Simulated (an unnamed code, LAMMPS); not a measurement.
Below: the Lowdin charge (valence less population) of amorphous 32Ga2O3-68GeO2 (mol %).

Computed with the unnamed code: Kohn-Sham DFT, LDA, PAW (set soft_2), plane waves. Settings: cutoff 420 eV, 1×1×1 k-mesh, fixed occupations, threads 4, repeats 1×1×1. One k-point samples the zone, so gaps and level spacings can miss the band edges.

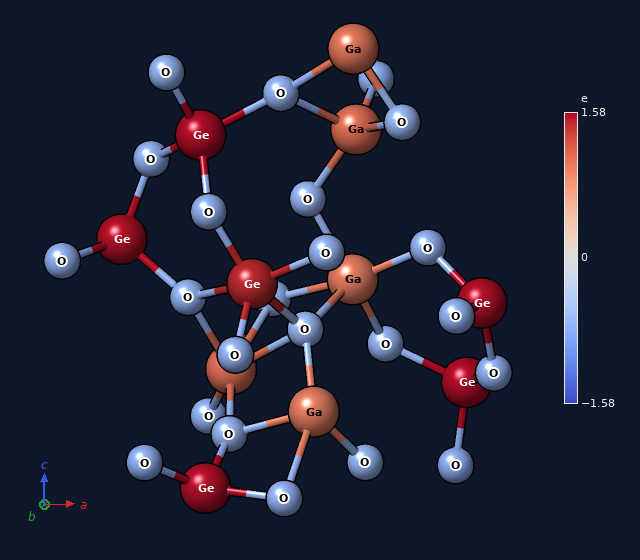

Atoms coloured by Lowdin charge (valence less population). Drawn is a stretch of 9 Å of the 10 Å that the cell measures along a and a slice 5 Å thick, seen along the normal of the ac plane.

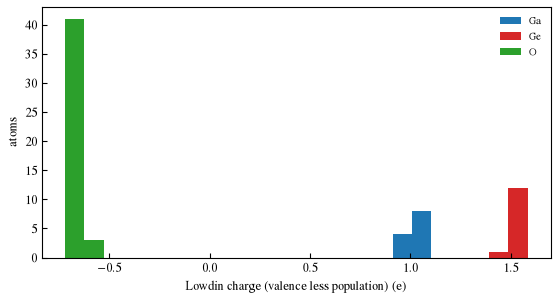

Lowdin charge (valence less population) as a stacked histogram.

Q: Read off the main features.

Of the Lowdin charge (valence less population) by atom, the largest in size is 1.58 e, on Ge17; means by element: Ga 1.02, Ge 1.53, O -0.67. Electrons move towards the most electronegative element, O, which turns negative.

Measured cost of this study's runs, whether or not they are used above (Ga12Ge13O44, 69 atoms), on shared hosts:

| program | run | level | k-mesh | cutoff | hardware | wall time |
| --- | --- | --- | --- | --- | --- | --- |
| unnamed code | SCF | LDA | 1×1×1 | 420 eV | 4 threads of Arm Neoverse V2 | 8.3 s |
| unnamed code | dynamics of 334 steps | LDA | 1×1×1 | 420 eV | 4 threads of Arm Neoverse V2 | 33 min |
| unnamed code | SCF and DOS | LDA | 1×1×1 | 420 eV | 4 threads of Arm Neoverse V2 | 13 s |

[Hosts, paths, dates, database ids (printed as entryN), source tags and the programs' standing remarks are cut or masked in the printed files.]
